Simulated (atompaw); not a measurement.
**A PAW (atompaw) potential for palladium, from input to tests**

Task: generate the file, and judge it by its logarithmic derivatives, its ghosts and its cutoff.

The numbers are computed with atompaw 4.2.0.5 (PBEsol, scalar-relativistic, spin-unpolarised reference atom).

## 1. The design

The settings as typed:

| Property | Result |
| --- | --- |
| element | palladium (Pd, Z = 46) |
| type | PAW |
| frozen core | [Kr] |
| valence charge | 10 |
| reference configuration | 4d10 5s0 |
| partial waves | 5s (bound, empty): rc 2.35 bohr; 5s channel at 0.45 Ry: rc 2.80 bohr; 5p channel at 0.45 Ry: rc 2.80 bohr; 5p channel at 2.6 Ry: rc 2.80 bohr; 4d (bound): rc 1.52 bohr; 4d channel at 1.6 Ry: rc 2.80 bohr |
| local potential | bessel scheme, radius 1.95 bohr |
| core correction | smooth core density matched at 1.85 bohr |
| augmentation charge | sinc compensation charge, radius 2.50 bohr; PAW radius 2.80 bohr; waves and projectors: custom polynom2 7 10 vanderbiltortho |

## 2. Generating the potential

Pd.input

```
Pd 46
GGA-PBESOL scalarrelativistic loggrid 1500 logderivrange -2 5 176
5 4 4 0 0 0
5 0 0
0 0 0
c
c
c
c
v
c
c
c
c
v
2
2.80 2.50 1.95 1.85
y
0.45
n
y
0.45
y
2.6
n
y
1.6
n
custom polynom2 7 10 vanderbiltortho sinc
bessel
2.35
2.80
2.80
2.80
1.52
2.80
PWSCFOUT
UPFDX 0.0125d0 UPFXMIN -7.d0 UPFZMESH 46.d0
END
```

Command:

```bash
$ atompaw < Pd.input > Pd.log
```

Output in the file Pd (summary file):

```text
 Completed calculations for Pd (AE)

 Exchange-correlation type: GGA, Perdew-Burke-Ernzerhof modified (PBEsol)

 Radial integration grid is logarithmic 
 r0 =   1.8796965E-04 h =   8.6466038E-03   n =      1500 rmax =   8.0000000E+01

 Scalar relativistic calculation

 AEatom converged in  34 iterations
   nz     =  46.00
   delta  =       4.719198547556E-16

 All Electron Orbital energies:         
  n  l      occupancy      energy
  1  0      2.0000000E+00 -1.7751811E+03
  2  0      2.0000000E+00 -2.5919098E+02
  3  0      2.0000000E+00 -4.6706126E+01
  4  0      2.0000000E+00 -6.2656211E+00
  5  0      0.0000000E+00 -2.4230512E-01
  2  1      6.0000000E+00 -2.3242070E+02
  3  1      6.0000000E+00 -3.7908337E+01
  4  1      6.0000000E+00 -3.7588009E+00
  3  2      1.0000000E+01 -2.3923723E+01
  4  2      1.0000000E+01 -2.9771128E-01

 Total energy
   Total                    :   -10086.86448372890663

 ---
 Completed calculations for Pd (SC)

 Exchange-correlation type: GGA, Perdew-Burke-Ernzerhof modified (PBEsol)

 Radial integration grid is logarithmic 
 r0 =   1.8796965E-04 h =   8.6466038E-03   n =      1500 rmax =   8.0000000E+01

 Scalar relativistic calculation

 SCatom converged in   1 iterations
   nz     =  46.00
   delta  =       2.206858470144E-17

 Valence Electron Orbital energies:         
  n  l      occupancy      energy
   5  0      0.0000000E+00 -2.4230512E-01
   4  2      1.0000000E+01 -2.9771128E-01

 Total energy
   Total                    :   -10086.86448372960876
   Valence                  :     -325.90031843046165

 PAW parameters: 
       lmax =            2
         rc =    2.8171524521892519     
        irc =         1113
   rc_shape =    2.5176170000322724     
    rc_vloc =    1.9592074552449417     
    rc_core =    1.8601465975379832     
   Vloc: truncated form - Vps(r)=A.sin(qr)/r for r<rc
   Projector type: improved polynomial pseudization + Vanderbilt ortho.
   Sinc^2 compensation charge shape zeroed at   2.5176E+00

 Number of basis functions     6
 No.   n  nodes  l      Energy         Cp coeff         Occ
  1    5    4    0   -0.2423051E+00  0.1315883E+03  0.0000000E+00
  2  999    5    0    0.4500000E+00  0.1250865E+02  0.0000000E+00
  3  999    3    1    0.4500000E+00  0.4662650E+01  0.0000000E+00
  4  999    4    1    0.2600000E+01  0.1483160E-01  0.0000000E+00
  5    4    1    2   -0.2977113E+00 -0.7219389E+00  0.1000000E+02
  6  999    2    2    0.1600000E+01  0.2314958E+01  0.0000000E+00

 Eigenvalues of overlap operator (in the basis of projectors):
    1        8.61453635E-03
    2        3.25594241E-01
    3        6.87655875E-01
    4        2.98037201E+01
    5        1.54008434E+02
    6        1.57759142E+02

 Orbital leakage outside PAW augmentation regions
   orb  is_core?  %out_of_sphere
   1 0    T           0.00
   2 0    T           0.00
   3 0    T           0.00
   4 0    T           0.01
   5 0    F          61.58
   2 1    T           0.00
   3 1    T           0.00
   4 1    T           0.10
   3 2    T           0.00
   4 2    F           8.16

 Summary of PAW energies
   Total valence energy     :   -325.90032126394402
   Smooth energy            :     25.53943262293027
   One center               :   -351.43975388687431
   Smooth kinetic           :     32.22865430687000
   Vloc energy              :      1.07044653508261
   Smooth exch-corr         :    -10.46901910540481
   One-center xc            :   -272.38392526548336
```

Wall time 5.2 s (1 thread of Intel Xeon Platinum 8488C, shared host).

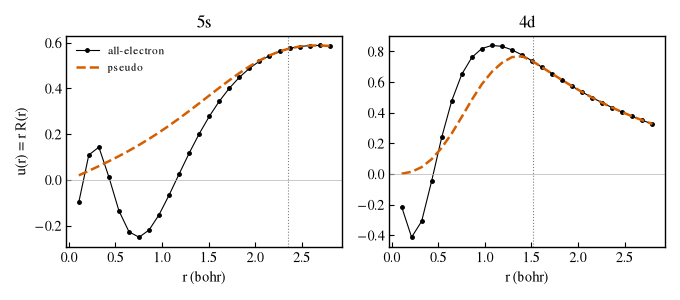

All-electron and pseudo partial waves (5s, 4d), with the matching radii dotted. The curves join 26 sampled radii, too few to resolve the innermost nodes.

## 3. Scattering by logarithmic derivatives

Taken from the files of the generation run. The phase is arctan(r·u′/u) with u = r·R, unwrapped, with energies in Ry. A pole is an energy at which the radial function vanishes at the test radius. The pseudo phase is shifted by a multiple of π to meet the all-electron one at the reference energy. Levels narrower than the energy grid can be missing from the poles. The last column is the largest difference on the grid between −1 and +1 Ry.

| channel | radius (bohr) | reference (Ry) | poles AE | poles PS | window around the reference with phases within 0.05 rad (Ry) | largest difference near zero (rad) |
| --- | --- | --- | --- | --- | --- | --- |
| s | 2.82 | -0.24 | 1.47 | 1.45, 2.87 | below 2.2 | 0.000 |
| p | 2.82 | 0.45 | 2.55 | 2.55 | below 4.8 | 0.002 |
| d | 2.82 | -0.30 | -0.10, 4.61 | -0.10, 4.50 | the whole range | 0.003 |

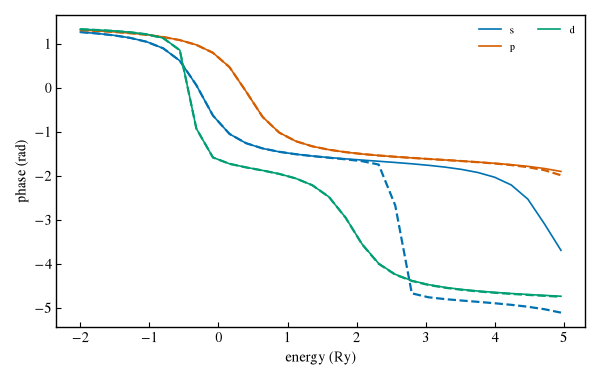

All-electron (solid) and pseudo (dashed) phases against energy.

## 4. Cutoff and ghost test in a Bessel basis

A separate test, outside the generator: the pseudo-atom's Hamiltonian at the reference potential is diagonalised in spherical Bessel functions j_l(qr) that vanish at 20 bohr, with q² up to the cutoff.

All-electron valence levels (Ry): 5s -0.2423, 4d -0.2977. The lowest levels of each channel (Ry) by cutoff; the last column sums, over occupied levels, occupation times the distance from the level at 400 Ry. A positive value at high cutoff is not a bound level.

```tsv
cutoff (Ry)	s #1	p #1	d #1	f #1	Σ f·Δε (mRy)
8	-0.2419	-0.0164	0.0684	0.1141	3659.9
18	-0.2423	-0.0165	-0.2428	0.1141	548.0
35	-0.2423	-0.0165	-0.2934	0.1141	42.7
55	-0.2423	-0.0165	-0.2948	0.1141	28.4
90	-0.2423	-0.0165	-0.2956	0.1141	20.5
140	-0.2423	-0.0165	-0.2961	0.1141	15.4
160	-0.2423	-0.0165	-0.2967	0.1141	9.6
230	-0.2423	-0.0165	-0.2973	0.1141	3.5
400	-0.2423	-0.0165	-0.2976	0.1141	0.0
```

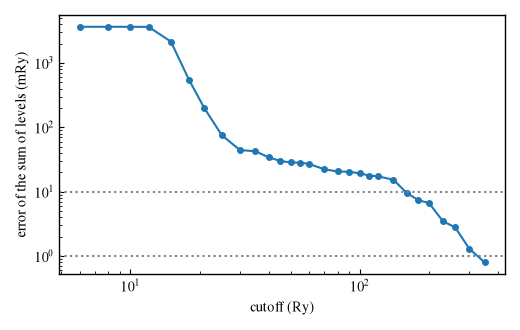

Occupation-weighted error of the valence levels against the cutoff; the dotted lines mark 10 and 1 mRy.

The sum stays within 10 mRy from 160 Ry and within 1 mRy only somewhere over 300 Ry. The sum leaves out empty levels, which can need more. Ghost test: no level below the all-electron spectrum of its channel (s, p, d, f tested).

## 5. Results

| quantity | value |
| --- | --- |
| cutoffs for 10 and 1 mRy, occupied levels | 160 Ry and over 300 Ry |
| bound ghosts | none found |
| largest phase difference near zero energy, channels read | 0.003 rad |
| lowest eigenvalue of the overlap (Bessel basis) | 0.579 (d) |
| share of valence orbitals outside the PAW sphere | 5s 62 %, 4d 8 % |
| UPF file | written |

It counts as very hard, with 160 Ry needed at the looser tolerance. The tighter tolerance needs over 300 Ry, and converged work needs a cutoff nearer that. No bound ghost shows below the valence levels. Near zero energy the phases of the channels with partial waves agree within 0.003 rad.
